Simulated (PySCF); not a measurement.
**Geometry relaxation, with input and output: CH₉BSi₂**

The run: geometry relaxation of CH₉BSi₂. Method and program: PBE0-D3(BJ)/def2-SVP geometry optimisation, gas phase (PySCF 2.14.0).

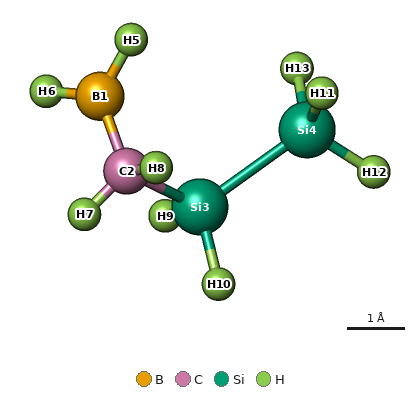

The structure as given in the input (ball-and-stick view, seen at a tilt; atoms are numbered from 1 in the order of the input).

### Results in brief

- outcome: converged
- total energy: −646.767825 hartree
- dipole moment: 0.98 D
- point group: C1
- hardware: 1 CPU thread, shared host
- wall time: 49 s
- peak memory: 0.45 GiB

### Input file
```
{"job": {"xc": "PBE0", "basis": "def2-SVP", "d3": "d3bj", "grid": 1, "shake": 0.01, "kind": "geom"}, "charge": 0, "multiplicity": 1}
B     -1.801340     0.727600    -0.479480
C     -1.360160    -0.585410     0.127730
Si     0.368590    -0.954840    -0.610900
Si     1.983900     0.625990     0.041610
H     -1.508950     1.765230    -0.006050
H     -2.455540     0.770530    -1.474060
H     -1.975560    -1.436850    -0.111330
H     -1.210290    -0.550250     1.206830
H      0.263590    -1.065760    -2.045290
H      0.708970    -2.317820    -0.128320
H      1.685720     1.182950     1.384270
H      3.304510     0.049210     0.108400
H      2.002390     1.772540    -0.884980
```

The first line tells a small driver script what to run in PySCF; the rest is the geometry in Å.

Launched with:
```bash
OMP_NUM_THREADS=1 python <driver script> task.json out
```

### Log
```
step   0  E = -646.76230882  max force = 0.021126
step   1  E = -646.76733473  max force = 0.003809
step   2  E = -646.76747143  max force = 0.001474
step   3  E = -646.76754199  max force = 0.000899
step   4  E = -646.76760111  max force = 0.001299
step   5  E = -646.76764549  max force = 0.001239
step   6  E = -646.76768704  max force = 0.001130
step   7  E = -646.76773286  max force = 0.001506
step   8  E = -646.76777724  max force = 0.001425
step   9  E = -646.76780735  max force = 0.001086
step  10  E = -646.76782083  max force = 0.000593
step  11  E = -646.76782450  max force = 0.000138
optimisation converged
```

### Trajectory as extended XYZ (Å, eV, eV/Å), 12 frames, from step=0 to step=11
```
13
Properties=species:S:1:pos:R:3:forces:R:3 step=0 energy=-17599.29885
B    -1.8013    0.7276   -0.4795   -0.4339  -0.0192  -0.2025
C    -1.3602   -0.5854    0.1277    0.4996   0.1522   0.2110
Si    0.3686   -0.9548   -0.6109   -0.2168  -0.0255   1.0320
Si    1.9839    0.6260    0.0416   -0.8513   0.1959   0.0804
H    -1.5090    1.7652   -0.0060    0.3807   0.7332   0.3945
H    -2.4555    0.7705   -1.4741   -0.2017  -0.0788  -0.4836
H    -1.9756   -1.4368   -0.1113   -0.4041  -0.6994  -0.3662
H    -1.2103   -0.5503    1.2068    0.2200   0.0727   0.4175
H     0.2636   -1.0658   -2.0453    0.0064   0.0548  -1.0863
H     0.7090   -2.3178   -0.1283    0.2124  -0.1542   0.1398
H     1.6857    1.1829    1.3843   -0.1581  -0.0125   0.2460
H     3.3045    0.0492    0.1084    0.9514  -0.4821  -0.0473
H     2.0024    1.7725   -0.8850   -0.0047   0.2629  -0.3353
13
Properties=species:S:1:pos:R:3:forces:R:3 step=1 energy=-17599.43561
B    -1.8105    0.8437   -0.4232    0.1246   0.0533  -0.0181
C    -1.3663   -0.4862    0.2091   -0.1016  -0.1634   0.0211
Si    0.3664   -0.8873   -0.4889   -0.0181   0.0809  -0.1959
Si    1.9256    0.7615    0.1250    0.0648  -0.0887   0.0319
H    -1.4585    1.9006    0.0564   -0.0101  -0.0133   0.0173
H    -2.4354    0.8685   -1.4572   -0.0446  -0.0168  -0.0311
H    -1.9897   -1.3590   -0.0557    0.0493   0.0790   0.0236
H    -1.2102   -0.4394    1.2998    0.0132   0.0002  -0.0077
H     0.3104   -0.9856   -1.9902    0.0169  -0.0212   0.1587
H     0.7994   -2.2176    0.0457   -0.0245   0.0232   0.0070
H     1.5877    1.2651    1.4940    0.0267   0.0102  -0.0128
H     3.3083    0.1766    0.1551   -0.0833   0.0670  -0.0147
H     1.9042    1.9087   -0.8352   -0.0134  -0.0105   0.0207
13
Properties=species:S:1:pos:R:3:forces:R:3 step=2 energy=-17599.43933
B    -1.7960    0.8440   -0.4277    0.0285   0.0207   0.0011
C    -1.3680   -0.4900    0.2082   -0.0758  -0.0465   0.0253
Si    0.3628   -0.8880   -0.4905    0.0137   0.0504  -0.0551
Si    1.9197    0.7601    0.1275    0.0044  -0.0354   0.0182
H    -1.4393    1.8967    0.0569    0.0076  -0.0050  -0.0018
H    -2.4258    0.8723   -1.4610    0.0021  -0.0091  -0.0023
H    -1.9942   -1.3575   -0.0565    0.0066   0.0147  -0.0027
H    -1.2100   -0.4434    1.2985    0.0111   0.0031  -0.0065
H     0.3090   -0.9907   -1.9833    0.0140  -0.0171   0.0170
H     0.7925   -2.2168    0.0463   -0.0058  -0.0026   0.0153
H     1.5920    1.2633    1.4983    0.0100   0.0012   0.0028
H     3.3031    0.1903    0.1460   -0.0026   0.0157  -0.0133
H     1.8856    1.9094   -0.8279   -0.0138   0.0099   0.0020
13
Properties=species:S:1:pos:R:3:forces:R:3 step=3 energy=-17599.44125
B    -1.7793    0.8449   -0.4303   -0.0019  -0.0081  -0.0026
C    -1.3737   -0.4945    0.2088   -0.0420   0.0272   0.0167
Si    0.3584   -0.8903   -0.4905    0.0208   0.0086   0.0319
Si    1.9106    0.7599    0.1303   -0.0205   0.0152  -0.0007
H    -1.4069    1.8919    0.0540    0.0070   0.0018  -0.0049
H    -2.4047    0.8785   -1.4669    0.0122   0.0022   0.0093
H    -2.0046   -1.3561   -0.0579   -0.0104  -0.0164  -0.0133
H    -1.2135   -0.4482    1.2986    0.0089  -0.0045  -0.0010
H     0.3089   -0.9982   -1.9794    0.0093  -0.0109  -0.0462
H     0.7872   -2.2180    0.0500   -0.0018  -0.0033   0.0138
H     1.5954    1.2563    1.5063    0.0008  -0.0100   0.0079
H     3.2991    0.2082    0.1289    0.0281  -0.0116  -0.0122
H     1.8544    1.9151   -0.8172   -0.0106   0.0098   0.0013
13
Properties=species:S:1:pos:R:3:forces:R:3 step=4 energy=-17599.44286
B    -1.7575    0.8467   -0.4342   -0.0192  -0.0269   0.0022
C    -1.3820   -0.4989    0.2092   -0.0038   0.0668  -0.0022
Si    0.3535   -0.8948   -0.4875    0.0166  -0.0273   0.0618
Si    1.8983    0.7614    0.1331   -0.0212   0.0445  -0.0158
H    -1.3642    1.8858    0.0504    0.0018   0.0069  -0.0056
H    -2.3740    0.8895   -1.4757    0.0125   0.0100   0.0105
H    -2.0187   -1.3540   -0.0620   -0.0126  -0.0244  -0.0145
H    -1.2204   -0.4547    1.2987    0.0021  -0.0118   0.0018
H     0.3107   -1.0096   -1.9757    0.0047  -0.0051  -0.0531
H     0.7818   -2.2204    0.0596   -0.0009   0.0005   0.0109
H     1.5997    1.2417    1.5183   -0.0024  -0.0179   0.0095
H     3.2943    0.2308    0.1015    0.0277  -0.0205  -0.0100
H     1.8099    1.9262   -0.8010   -0.0053   0.0053   0.0046
13
Properties=species:S:1:pos:R:3:forces:R:3 step=5 energy=-17599.44407
B    -1.7391    0.8494   -0.4382   -0.0255  -0.0249   0.0056
C    -1.3901   -0.5013    0.2077    0.0321   0.0637  -0.0185
Si    0.3504   -0.9000   -0.4818    0.0027  -0.0373   0.0439
Si    1.8880    0.7639    0.1348   -0.0100   0.0410  -0.0194
H    -1.3308    1.8821    0.0479   -0.0033   0.0050  -0.0009
H    -2.3439    0.9019   -1.4857    0.0063   0.0108   0.0034
H    -2.0307   -1.3514   -0.0705   -0.0073  -0.0150  -0.0098
H    -1.2303   -0.4612    1.2976   -0.0057  -0.0140   0.0034
H     0.3152   -1.0226   -1.9710    0.0012  -0.0032  -0.0257
H     0.7774   -2.2224    0.0744   -0.0012   0.0048   0.0093
H     1.6078    1.2215    1.5316    0.0001  -0.0175   0.0078
H     3.2901    0.2501    0.0697    0.0113  -0.0146  -0.0066
H     1.7674    1.9398   -0.7819   -0.0008   0.0012   0.0076
13
Properties=species:S:1:pos:R:3:forces:R:3 step=6 energy=-17599.44520
B    -1.7264    0.8534   -0.4435   -0.0180  -0.0047   0.0126
C    -1.3978   -0.5012    0.2028    0.0581   0.0252  -0.0317
Si    0.3494   -0.9052   -0.4733   -0.0168  -0.0251   0.0040
Si    1.8814    0.7668    0.1359    0.0039   0.0138  -0.0131
H    -1.3122    1.8804    0.0500   -0.0096   0.0036   0.0023
H    -2.3162    0.9166   -1.4984   -0.0006   0.0048  -0.0042
H    -2.0389   -1.3480   -0.0860   -0.0003  -0.0001  -0.0025
H    -1.2452   -0.4680    1.2939   -0.0129  -0.0091   0.0025
H     0.3234   -1.0387   -1.9638   -0.0013  -0.0041   0.0116
H     0.7735   -2.2228    0.0965   -0.0007   0.0079   0.0084
H     1.6239    1.1953    1.5463    0.0052  -0.0099   0.0038
H     3.2872    0.2654    0.0329   -0.0086  -0.0016  -0.0024
H     1.7293    1.9556   -0.7589    0.0018  -0.0008   0.0087
13
Properties=species:S:1:pos:R:3:forces:R:3 step=7 energy=-17599.44644
B    -1.7196    0.8603   -0.4498   -0.0155   0.0240   0.0082
C    -1.4053   -0.4989    0.1921    0.0774  -0.0248  -0.0303
Si    0.3504   -0.9100   -0.4612   -0.0355   0.0008  -0.0392
Si    1.8795    0.7687    0.1378    0.0164  -0.0262  -0.0002
H    -1.3149    1.8848    0.0569   -0.0092  -0.0074   0.0112
H    -2.2884    0.9336   -1.5151   -0.0064  -0.0039  -0.0145
H    -2.0427   -1.3434   -0.1132    0.0030   0.0192   0.0039
H    -1.2684   -0.4765    1.2855   -0.0164  -0.0007   0.0021
H     0.3372   -1.0606   -1.9521   -0.0029  -0.0055   0.0442
H     0.7690   -2.2200    0.1295    0.0015   0.0084   0.0071
H     1.6551    1.1593    1.5648    0.0098   0.0029  -0.0013
H     3.2858    0.2777   -0.0138   -0.0243   0.0132   0.0019
H     1.6936    1.9746   -0.7267    0.0020  -0.0001   0.0071
13
Properties=species:S:1:pos:R:3:forces:R:3 step=8 energy=-17599.44765
B    -1.7206    0.8691   -0.4581    0.0057   0.0467   0.0161
C    -1.4118   -0.4949    0.1754    0.0643  -0.0733  -0.0266
Si    0.3526   -0.9133   -0.4473   -0.0434   0.0236  -0.0593
Si    1.8827    0.7684    0.1407    0.0207  -0.0540   0.0117
H    -1.3375    1.8887    0.0747   -0.0132  -0.0020   0.0055
H    -2.2621    0.9550   -1.5368   -0.0058  -0.0132  -0.0114
H    -2.0421   -1.3376   -0.1509    0.0018   0.0246   0.0076
H    -1.2992   -0.4853    1.2719   -0.0162   0.0103  -0.0020
H     0.3550   -1.0873   -1.9361   -0.0023  -0.0051   0.0517
H     0.7640   -2.2128    0.1708    0.0044   0.0055   0.0042
H     1.7002    1.1199    1.5838    0.0099   0.0138  -0.0048
H     3.2857    0.2869   -0.0652   -0.0261   0.0207   0.0040
H     1.6643    1.9930   -0.6884    0.0004   0.0024   0.0032
13
Properties=species:S:1:pos:R:3:forces:R:3 step=9 energy=-17599.44847
B    -1.7253    0.8781   -0.4625   -0.0092   0.0388  -0.0093
C    -1.4148   -0.4917    0.1597    0.0441  -0.0559   0.0031
Si    0.3547   -0.9144   -0.4373   -0.0288   0.0247  -0.0391
Si    1.8898    0.7643    0.1449    0.0137  -0.0475   0.0139
H    -1.3751    1.8990    0.0897   -0.0009  -0.0161   0.0145
H    -2.2440    0.9681   -1.5522   -0.0018  -0.0103  -0.0132
H    -2.0386   -1.3318   -0.1855   -0.0051   0.0251   0.0030
H    -1.3263   -0.4927    1.2584   -0.0067   0.0090   0.0004
H     0.3699   -1.1079   -1.9223    0.0002  -0.0025   0.0293
H     0.7601   -2.2051    0.2028    0.0053   0.0009  -0.0003
H     1.7435    1.0897    1.5982    0.0046   0.0145  -0.0043
H     3.2877    0.2905   -0.1036   -0.0134   0.0153   0.0025
H     1.6498    2.0037   -0.6557   -0.0019   0.0039  -0.0004
13
Properties=species:S:1:pos:R:3:forces:R:3 step=10 energy=-17599.44884
B    -1.7293    0.8813   -0.4643    0.0082   0.0189   0.0048
C    -1.4148   -0.4908    0.1532    0.0062  -0.0305   0.0021
Si    0.3550   -0.9143   -0.4353   -0.0095   0.0089  -0.0062
Si    1.8934    0.7607    0.1471    0.0019  -0.0165   0.0073
H    -1.3913    1.8972    0.1037   -0.0056   0.0035  -0.0018
H    -2.2374    0.9754   -1.5593    0.0035  -0.0061   0.0015
H    -2.0380   -1.3280   -0.1988   -0.0061   0.0051  -0.0012
H    -1.3369   -0.4944    1.2526   -0.0012   0.0062  -0.0023
H     0.3747   -1.1144   -1.9177    0.0020  -0.0003   0.0009
H     0.7594   -2.2021    0.2114    0.0030  -0.0015  -0.0023
H     1.7579    1.0855    1.6015   -0.0004   0.0064  -0.0014
H     3.2896    0.2904   -0.1116    0.0004   0.0037  -0.0003
H     1.6490    2.0032   -0.6479   -0.0022   0.0021  -0.0011
13
Properties=species:S:1:pos:R:3:forces:R:3 step=11 energy=-17599.44894
B    -1.7278    0.8821   -0.4625   -0.0013   0.0020  -0.0033
C    -1.4140   -0.4915    0.1535    0.0006   0.0002   0.0071
Si    0.3545   -0.9146   -0.4370    0.0002  -0.0028   0.0064
Si    1.8932    0.7588    0.1481   -0.0014   0.0016   0.0014
H    -1.3926    1.8990    0.1053   -0.0010  -0.0011   0.0019
H    -2.2350    0.9744   -1.5580    0.0036   0.0001  -0.0001
H    -2.0396   -1.3266   -0.1989   -0.0048   0.0009  -0.0031
H    -1.3364   -0.4949    1.2529    0.0015  -0.0002  -0.0005
H     0.3740   -1.1122   -1.9193    0.0012   0.0011  -0.0071
H     0.7600   -2.2039    0.2065    0.0008  -0.0010  -0.0021
H     1.7545    1.0897    1.6008   -0.0017   0.0006   0.0005
H     3.2903    0.2899   -0.1065    0.0036  -0.0015  -0.0006
H     1.6502    1.9996   -0.6505   -0.0012   0.0002  -0.0005
```

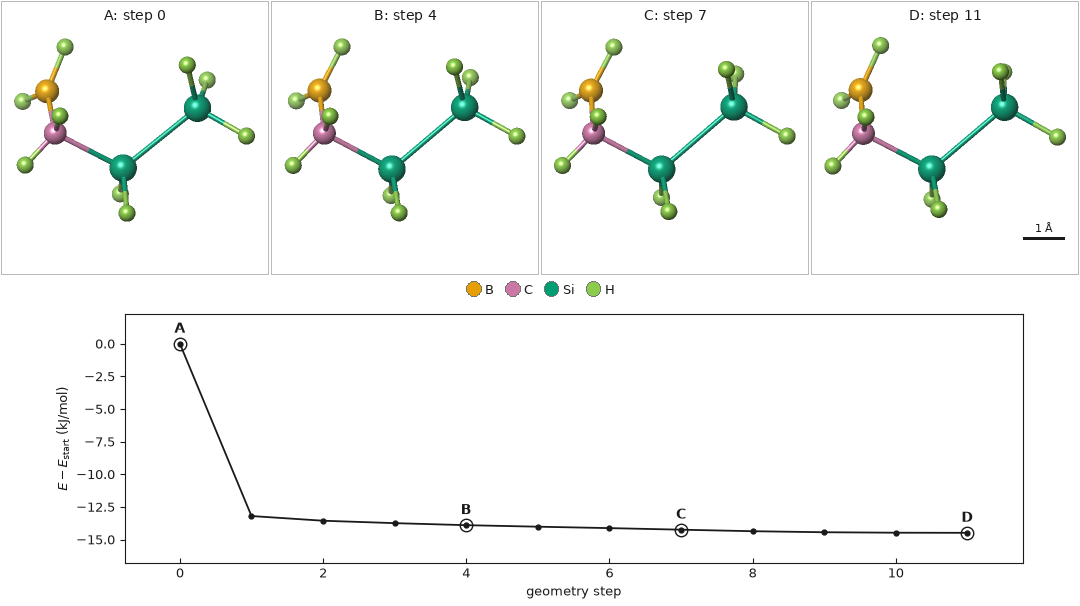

Frames of the relaxation (ball-and-stick view, seen at a tilt) above the curves, on which the letters mark them (steps are counted from 0).

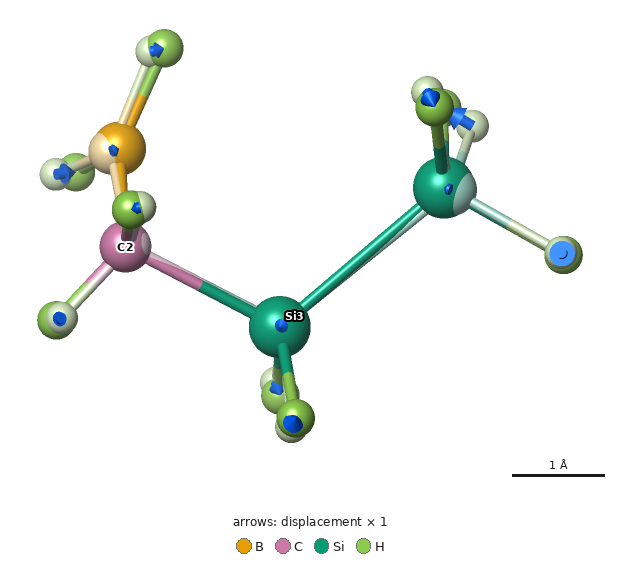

Start (faint) and end (solid) with the displacements as blue arrows, at true length (ball-and-stick view, seen at a tilt). The two geometries are laid on each other by the best rigid fit. After 11 geometry steps the energy has fallen by 14.5 kJ/mol. The largest force component goes from 1.1 to 0.0071 eV/Å. The largest moves after the best rigid fit, 0.39 Å, are those of H12 and H13. Largest moves by element: H 0.39 Å, Si 0.12 Å, B 0.10 Å, C 0.05 Å. Among the contacts that change: Si3–H9 1.442 → 1.496 Å, B1–H5 1.177 → 1.212 Å, B1–C2 1.512 → 1.538 Å, C2–H7 1.077 → 1.101 Å. Among the angles that change: C2–Si3–H10 105.0° → 108.0°, Si4–Si3–H9 112.2° → 109.4°, H11–Si4–H13 106.2° → 108.7°. (Atoms are counted from 1 in the order of the input.)

Hardware used: one thread of Arm Neoverse V1. The machine was shared with other jobs.
